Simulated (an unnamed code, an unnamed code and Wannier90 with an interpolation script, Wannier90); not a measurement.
# Sb (buckled honeycomb monolayer): quasiparticle bands by Wannier interpolation, part 2 of 3

G0W0 gives levels on a mesh alone; what do the bands of Sb (buckled honeycomb monolayer) look like between the points?

unnamed code; LDA, Wannier functions and G0W0, plane waves, PAW. Known limits of the many-body steps: not at the basis limit; no spin-orbit coupling.

So far. Step 2 (LDA bands): The gap is indirect, with the least direct gap 0.54 eV higher.

## Step 4: Wannier functions by Wannier90 (Sb:5s Sb:5p) on 12×12×1

Localised functions give a small Hamiltonian that interpolates between mesh points at no cost.

This step: maximally localised Wannier functions from the overlaps of LDA states (plane waves, PAW).

The input, w.win:

```
num_iter = 1200
conv_tol = 1.0e-8
conv_window = 5
dis_num_iter = 4000
dis_conv_tol = 1.0e-8
dis_mix_ratio = 0.7
write_hr = true
use_ws_distance = false
num_print_cycles = 50
! dft wannier90 interface
! projections by site (counted from 0) and shell: 0 5S, 1 5S, 0 5P, 1 5P
! states of the run's bands (counted from 1): 1-22
num_bands = 22
num_wann  = 8
dis_win_min = -16.9
dis_win_max = 0.87
dis_froz_min = -16.9
dis_froz_max = -2.13
guiding_centres = true
shell_list = 2 1

begin unit_cell_cart
Ang
        4.019157514087464    2.886771076739441e-11                      0.0
      -2.0095787570687316       3.4806925089964227                      0.0
                      0.0                      0.0                     26.4
end unit_cell_cart

begin atoms_frac
Sb        0.3333333333333333       0.6666666666666666             0.4693529811
Sb        0.6666666666666666       0.3333333333333333             0.5306470189
end atoms_frac

mp_grid = 12 12 1

[... the mesh's points ...]
```

Started as:

```bash
$ OMP_NUM_THREADS=1 mpirun -n 8 wannier90.x w > wannier90.x.log
```

Numbers of over 12 decimals in the logs are rounded to 6 here.

What it wrote:

```text
TEM
                                    ------

                              Lattice Vectors (Ang)
                    a_1     4.019158   0.000000   0.000000
                    a_2    -2.009579   3.480693   0.000000
                    a_3     0.000000   0.000000  26.400000

                   Unit Cell Volume:     369.32152  (Ang^3)

                        Reciprocal-Space Vectors (Ang^-1)
                    b_1     1.563309   0.902577  -0.000000
                    b_2    -0.000000   1.805154   0.000000
                    b_3     0.000000  -0.000000   0.237999

 *----------------------------------------------------------------------------*
 |   Site       Fractional Coordinate          Cartesian Coordinate (Ang)     |
 +----------------------------------------------------------------------------+
 | sb   1   0.33333   0.66667   0.46935   |   -0.00000   2.32046  12.39092    |
 | sb   2   0.66667   0.33333   0.53065   |    2.00958   1.16023  14.00908    |
 *----------------------------------------------------------------------------*
                                ------------
                                K-POINT GRID
                                ------------

             Grid size = 12 x 12 x  1      Total points =  144

 *---------------------------------- MAIN ------------------------------------*
 |  Number of Wannier Functions               :                 8             |
 |  Number of Objective Wannier Functions     :                 8             |
 |  Number of input Bloch states              :                22             |
 |  Output verbosity (1=low, 5=high)          :                 1             |
 |  Timing Level (1=low, 5=high)              :                 1             |
 |  Optimisation (0=memory, 3=speed)          :                 3             |
 |  Length Unit                               :               Ang             |
 |  Post-processing setup (write *.nnkp)      :                 F             |
 |  Using Gamma-only branch of algorithms     :                 F             |
 *----------------------------------------------------------------------------*
 *------------------------------- WANNIERISE ---------------------------------*
 |  Total number of iterations                :              1200             |
 |  Number of CG steps before reset           :                 5             |
 |  Trial step length for line search         :             2.000             |
 |  Convergence tolerence                     :         0.100E-07             |
 |  Convergence window                        :                 5             |
 |  Iterations between writing output         :                50             |
 |  Iterations between backing up to disk     :               100             |
 |  Write r^2_nm to file                      :                 F             |
 |  Write xyz WF centres to file              :                 F             |
 |  Write on-site energies <0n|H|0n> to file  :                 F             |
 |  Use guiding centre to control phases      :                 T             |
 |  Use phases for initial projections        :                 F             |
 |  Iterations before starting guiding centres:                 0             |
 |  Iterations between using guiding centres  :                 1             |
 *----------------------------------------------------------------------------*
 *------------------------------- DISENTANGLE --------------------------------*
 |  Using band disentanglement                :                 T             |
 |  Total number of iterations                :              4000             |
 |  Mixing ratio                              :             0.700             |
 |  Convergence tolerence                     :         1.000E-08             |
 |  Convergence window                        :                 3             |
 *----------------------------------------------------------------------------*
 *-------------------------------- PLOTTING ----------------------------------*
 |  Plotting Hamiltonian in WF basis          :                 T             |
 *----------------------------------------------------------------------------*

 *---------------------------------- K-MESH ----------------------------------*
 +----------------------------------------------------------------------------+
 |                    Distance to Nearest-Neighbour Shells                    |
 |                    ------------------------------------                    |
 |          Shell             Distance (Ang^-1)          Multiplicity         |
 |          -----             -----------------          ------------         |
 |             1                   0.150429                      6            |
 |             2                   0.237999                      2            |
 |             3                   0.260552                      6            |
 |             4                   0.281554                     12            |
 |             5                   0.300859                      6            |
 |             6                   0.352889                     12            |
 |             7                   0.383614                     12            |
 |             8                   0.397999                     12            |
[...]
O_D=      0.0721059 O_OD=      3.8397772 O_TOT=     22.2461902 <-- SPRD
 Delta: O_D= -0.3517864E-02 O_OD= -0.1938595E-01 O_TOT= -0.2290382E-01 <-- DLTA
 ------------------------------------------------------------------------------
 Cycle:    100
[...]
WF centre and spread    2  (  2.009579,  1.000603,-12.959787 )     2.72761773
[...]
WF centre and spread    6  (  2.009579,  0.681945,-11.841718 )     2.41168151
[...]
Sum of centres and spreads (  8.038315, 13.922770, -0.000000 )    21.97307362

    100    -0.163E-02     0.0595074317       21.9730736197       0.23  <-- CONV
        O_D=      0.0662306 O_OD=      3.5725359 O_TOT=     21.9730736 <-- SPRD
 Delta: O_D= -0.1682212E-03 O_OD= -0.1465220E-02 O_TOT= -0.1633441E-02 <-- DLTA
 ------------------------------------------------------------------------------
 Cycle:    150
[...]
Sum of centres and spreads (  8.038315, 13.922770, -0.000000 )    21.92762371

    150    -0.224E-03     0.0207230042       21.9276237087       0.32  <-- CONV
        O_D=      0.0658892 O_OD=      3.5274275 O_TOT=     21.9276237 <-- SPRD
 Delta: O_D=  0.1859073E-04 O_OD= -0.2425556E-03 O_TOT= -0.2239649E-03 <-- DLTA
 ------------------------------------------------------------------------------
 Cycle:    200
[...]
Sum of centres and spreads (  8.038315, 13.922770, -0.000000 )    21.91802144

    200    -0.550E-04     0.0092637120       21.9180214449       0.41  <-- CONV
        O_D=      0.0657654 O_OD=      3.5179491 O_TOT=     21.9180214 <-- SPRD
 Delta: O_D=  0.2949635E-05 O_OD= -0.5792557E-04 O_TOT= -0.5497594E-04 <-- DLTA
 ------------------------------------------------------------------------------
 Cycle:    250
[...]
Sum of centres and spreads (  8.038315, 13.922770, -0.000000 )    21.91610453

    250    -0.178E-04     0.0054312412       21.9161045314       0.51  <-- CONV
        O_D=      0.0657357 O_OD=      3.5160618 O_TOT=     21.9161045 <-- SPRD
 Delta: O_D= -0.1558494E-06 O_OD= -0.1761825E-04 O_TOT= -0.1777410E-04 <-- DLTA
 ------------------------------------------------------------------------------
 Cycle:    300
[...]
Sum of centres and spreads (  8.038315, 13.922770, -0.000000 )    21.91573615

    300    -0.400E-05     0.0028187594       21.9157361489       0.60  <-- CONV
        O_D=      0.0657217 O_OD=      3.5157074 O_TOT=     21.9157361 <-- SPRD
 Delta: O_D= -0.2722449E-06 O_OD= -0.3726510E-05 O_TOT= -0.3998755E-05 <-- DLTA
 ------------------------------------------------------------------------------
 Cycle:    350
[...]
Sum of centres and spreads (  8.038315, 13.922770, -0.000000 )    21.91566702

    350    -0.699E-06     0.0012184736       21.9156670159       0.69  <-- CONV
        O_D=      0.0657185 O_OD=      3.5156415 O_TOT=     21.9156670 <-- SPRD
 Delta: O_D=  0.6186844E-06 O_OD= -0.1317761E-05 O_TOT= -0.6990766E-06 <-- DLTA
 ------------------------------------------------------------------------------
 Cycle:    400
[...]
Sum of centres and spreads (  8.038315, 13.922770, -0.000000 )    21.91565410

    400    -0.887E-07     0.0004355742       21.9156540989       0.78  <-- CONV
        O_D=      0.0657173 O_OD=      3.5156298 O_TOT=     21.9156541 <-- SPRD
 Delta: O_D=  0.8711324E-07 O_OD= -0.1758529E-06 O_TOT= -0.8873968E-07 <-- DLTA
 ------------------------------------------------------------------------------
 Cycle:    450
[...]
WF centre and spread    5  (  0.000004,  1.622415, 12.083164 )     2.34308776
[...]
WF centre and spread    8  (  2.009571,  1.858278,-12.083164 )     2.34308776
  Sum of centres and spreads (  8.038315, 13.922770, -0.000000 )    21.91565161

    450    -0.124E-07     0.0001596252       21.9156516091       0.87  <-- CONV
        O_D=      0.0657164 O_OD=      3.5156282 O_TOT=     21.9156516 <-- SPRD
 Delta: O_D= -0.4583580E-07 O_OD=  0.3343530E-07 O_TOT= -0.1240049E-07 <-- DLTA
 ------------------------------------------------------------------------------

             <<<     Delta < 1.000E-08  over  5 iterations     >>>
             <<< Wannierisation convergence criteria satisfied >>>

 Final State
  WF centre and spread    1  (  0.000009,  2.372831, 12.986243 )     2.75456287
  WF centre and spread    2  (  2.009560,  1.107861,-12.986243 )     2.75456288
  WF centre and spread    3  (  0.000040,  2.884021, 11.938217 )     2.36789364
  WF centre and spread    4  ( -0.000058,  2.402003, 12.339317 )     3.49226484
  WF centre and spread    5  (  0.000009,  1.622458, 12.083042 )     2.34310428
  WF centre and spread    6  (  2.009495,  0.596671,-11.938217 )     2.36789364
  WF centre and spread    7  (  2.009701,  1.078690,-12.339317 )     3.49226482
  WF centre and spread    8  (  2.009560,  1.858234,-12.083042 )     2.34310428
  Sum of centres and spreads (  8.038316, 13.922770, -0.000000 )    21.91565125

         Spreads (Ang^2)       Omega I      =    18.334307028
        ================       Omega D      =     0.065716176
                               Omega OD     =     3.515628047
    Final Spread (Ang^2)       Omega Total  =    21.915651251
 ------------------------------------------------------------------------------

 Writing checkpoint file w.chk... done

 *---------------------------------------------------------------------------*
 |                               PLOTTING                                    |
 *---------------------------------------------------------------------------*

 All done: wannier90 exiting
```

Numbers from this step:

```yaml
gauge_invariant_spread: 18.33 Å²
diagonal_spread: 0.06572 Å²
off_diagonal_spread: 3.516 Å²
total_spread: 21.92 Å²
disentanglement_steps: 58
r_m_s_interpolation_error: 9.78e-4 eV
r_m_s_error_near_the_gap: 0.001341 eV
```

Near the gap the model misses directly solved bands by 1.3 meV r.m.s. and by 9 meV at most in the window tested. This tests the starting bands, not the corrections carried with them.

Wannier functions, by row:

```tsv
function	x (Å)	y (Å)	z (Å)	spread (Å²)	nearest atom	distance (Å)
1	0	2.373	12.99	2.755	Sb1	0.598
2	2.01	1.108	-12.99	2.755	Sb2	0.598
3	0	2.884	11.94	2.368	Sb1	0.723
4	0	2.402	12.34	3.492	Sb1	0.096
5	0	1.622	12.08	2.343	Sb1	0.763
6	2.009	0.597	-11.94	2.368	Sb2	0.723
7	2.01	1.079	-12.34	3.492	Sb2	0.096
8	2.01	1.858	-12.08	2.343	Sb2	0.763
```

Frozen up to 2.82 eV; above it the model need not follow the bands. Electronic bands along the path, in eV, zero at the valence-band top:

```tsv
point	band 12	band 13	band 14	band 15	band 16	band 17	band 18
Γ	-6.54	-0.82	0.00	0.00	1.66	2.86	2.86
M	-8.04	-3.21	-1.69	-1.67	1.55	2.32	3.62
K	-8.75	-3.86	-1.98	-1.98	1.29	3.58	3.58
Γ	-6.54	-0.82	0.00	0.00	1.66	2.86	2.86
```

The same for Kohn-Sham, solved directly:

```tsv
point	band 12	band 13	band 14	band 15	band 16	band 17	band 18
Γ	-6.54	-0.82	0.00	0.00	1.66	2.86	2.86
M	-8.04	-3.21	-1.69	-1.67	1.55	2.32	3.62
K	-8.75	-3.86	-1.98	-1.98	1.29	3.58	3.58
Γ	-6.54	-0.82	0.00	0.00	1.66	2.86	2.86
```

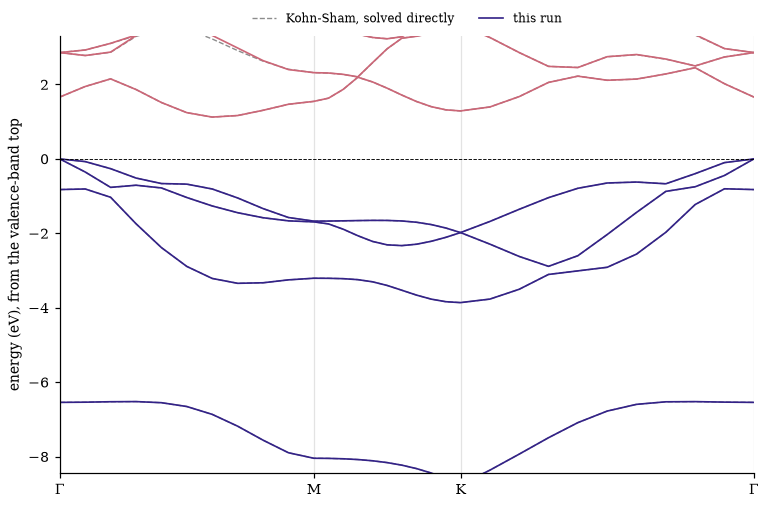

Electronic bands along the path; lines of filled and empty bands in two colours; dashed: Kohn-Sham, solved directly.

## Step 5: G0W0 at every point of the mesh: 6×6×1 mesh, 600 empty bands, screening to 80 eV

G0W0 replaces the xc potential by the self-energy, built once from these orbitals. Only a window of levels is corrected, while the sums run over the empty bands that the input names.

This step: G0W0 on LDA, plane waves, PAW.

The input, input.yaml:

```yaml
crystal:
  lattice:
    - [4.0191575141, 0.0, 0.0]
    - [-2.0095787571, 3.480692509, 0.0]
    - [0.0, 0.0, 26.4]
  atoms:
    - { symbol: Sb, position: [0.3333333333, 0.6666666667, 0.4693529811] }
    - { symbol: Sb, position: [0.6666666667, 0.3333333333, 0.5306470189] }
  periodic: [true, true, false]
kpoints:
  mp_grid: { grid: [6, 6, 1] }
hamiltonian:
  xc: lda
scf:
  occupations: { method: fixed }
gw:
  n_empty_bands: 600
  ecut_chi: 80.0
  qp_bands: [v5, c3]
  screening: { model: contour_deformation }
```

Started as:

```bash
$ dft run input.yaml --threads 12 --pin off --max-ram 22118MiB --backend cpu --events-out ev --progress --plain --runs-dir out
```

What it wrote:

```text
[...]
Crystal: 2 atoms, lattice volume = 369.322 Å³
Basis set: ecut = 420 eV, 7277 PW (Γ)
Bands: 19, of which v1, the nominal top of the filled ones, is band 15 counted from 1 (14 counted from 0)
Symmetry: 12 space group operations
[...]
k-points: 7 of 36
[...]
SCF iter   1: F=—  HF=-12671.147779 eV  |F-HF|=—  |Δ(HF+E_count)|=         —  Δρ=2.75e-3  dr2=1.85e-2  ethr=1.77e-3  ⟨swp⟩=7.4  Hψ=728  notcnv=0  defer=10
[...]
SCF iter   6: F=-12671.140911 eV  HF=-12671.140911 eV  |F-HF|=9.41e-9  |Δ(HF+E_count)|=   1.02e-7  Δρ=1.76e-6  dr2=1.11e-8  ethr=3.33e-10  ⟨swp⟩=17.4  Hψ=978  notcnv=0
SCF 1 converged in 6 iterations: F = -12671.140911 eV  dr2 = 1.11e-8
[...]
G₀W₀ screening: q 1/7
[... further progress lines ...]
SCF converged after 6 iterations
Free energy (F): -12671.140911 eV
[...]
Internal energy: -12671.140911 eV  (E = F + TS)
E sigma→0 (E₀):  -12671.140911 eV
Fermi energy:    -4.953077 eV
[...]
--- Band table (eV; the first three rows and the last of 7) ---
  k-point 0: bands = [... 11 lower, -11.4939, -5.7759, -4.9531, -4.9531, -3.2903, -2.0951, -2.0951, -0.6196]
  k-point 1: bands = [... 11 lower, -11.4770, -6.9191, -5.6413, -5.5548, -3.2069, -1.5751 (-1.5751°), -1.5442, -0.2585]
  k-point 2: bands = [... 11 lower, -12.0179, -8.2707, -6.3424, -5.9121, -3.8155, -1.9392, -1.2950, 0.4713]
  k-point 6: bands = [... 11 lower, -13.7069, -8.8132, -6.9316, -6.9316, -3.6632, -1.3688, -1.3688, 1.6007]
  ° read free of the cell's end (the report's vacuum.weakly_bound_levels)
--- G₀W₀: contour deformation, 7 samples at zero and on the imaginary axis and 4 off it, 36 q-points, 600 empty bands' worth ---
  eigenvalues of the whole cell's RPA ε∞ on this k-mesh (on a slab, of 1 + 4πα/V) = 1.1606, 4.6188, 4.6188; static W/v taken at q = 0 is 0.441704
  bands read: the sum over 615 bands ends inside a degenerate multiplet in 1 slot, whose members it reads at an even weight; the widest, k=6: bands 615 to 616 (counted from 1) at 1/2 each
  `?` marks the rows in doubt; gw_qp.tsv's column doubts and the gw_qp event give each row's grounds
    ik  band        ε_KS         Σx   Σc(E_QP)       V_xc       Z   E_QP_lin       E_QP  E_QP is
     0    11    -16.7528   -20.1764     5.9590   -14.1998  0.6066   -16.7706   -16.7704  root
     0    12    -11.4939   -18.0725     3.5247   -14.4084  0.7238   -11.6345   -11.6334  root
     0    13     -5.7759   -12.5322     1.0439   -11.0222  0.7022    -6.2525    -6.2420  root
     0    14     -4.9531   -15.0675     0.4055   -14.4026  0.7231    -5.2146    -5.2124  root
     0    15     -4.9531   -15.0675     0.4055   -14.4026  0.7231    -5.2146    -5.2124  root
     0    16     -3.2903    -9.0689    -3.5272   -13.2826  0.7382    -2.5838    -2.6038  root
     0    17     -2.0951    -9.1755    -3.8042   -13.5715  0.6971    -1.4840    -1.5032  root
     0    18     -2.0951    -9.1755    -3.8042   -13.5715  0.6971    -1.4840    -1.5032  root
     1    11    -16.4363   -20.1208     5.7714   -14.2917  0.5914   -16.4940   -16.4938  root ?
     1    12    -11.4770   -18.4735     3.4224   -14.9299  0.6954   -11.5989   -11.5983  root
     1    13     -6.9191   -14.4263     1.1580   -12.9413  0.6977    -7.2551    -7.2461  root
     1    14     -5.6413   -12.9128     0.9428   -11.5264  0.7058    -6.0937    -6.0849  root
     1    15     -5.5548   -14.8626     0.6236   -13.9469  0.7171    -5.8500    -5.8470  root
     1    16     -3.2069    -8.5113    -3.3717   -12.4497  0.7249    -2.6264    -2.6402  root
     1    17     -1.5751    -9.2331    -4.0254   -13.8651  0.6773    -0.9669    -0.9685  root
[...]
6    14     -6.9316   -14.3878     1.4141   -12.5892  0.6768    -7.3254    -7.3162  root
     6    15     -6.9316   -14.3878     1.4141   -12.5892  0.6768    -7.3254    -7.3162  root
     6    16     -3.6632    -7.0179    -3.1134   -10.5856  0.7260    -3.2010    -3.2089  root
     6    17     -1.3688    -7.0711    -3.8882   -11.4681  0.6774    -0.8736    -0.8600  root
     6    18     -1.3688    -7.0711    -3.8882   -11.4681  0.6774    -0.8736    -0.8600  root
```

Wall time 2.6 min (12 threads); peak memory 6.3 GiB.

This step gave:

```
bands summed                                 : 615
plane waves in the screening matrix          : 561
q-points in the mesh                         : 36
G0W0 gap on the mesh                         : 1.866 eV
k of the valence top                         : 0, 0, 0
k of the conduction bottom                   : 0, 0.3333, 0
starting gap on the mesh                     : 1.138 eV
Z at the valence top                         : 0.7231
Z at the conduction bottom                   : 0.7325
least direct G0W0 gap on the computed points : 2.609 eV
```

The gap on the mesh goes from 1.14 eV to 1.87 eV, a correction of +0.73 eV. Between the two edge states, bare exchange in place of the xc potential would open the gap by 4.17 eV, and correlation takes back 3.44 eV.

(Part 2 of 3 ends here.)

[Paths, hosts, dates, memory and timing lines, banners, echoed tables and standing remarks are left out of the program output.]

[Logs are printed without paths, hosts, clocks, repeated set-up lines and the standing remarks that a program may print on its own settings, such as how far it seeks lower states.]

[Runs of the session that timed out or met a known fault of the program may be left out.]

[Hosts, paths, dates, database ids (printed as entryN), source tags and the programs' standing remarks are cut or masked in the printed files.]
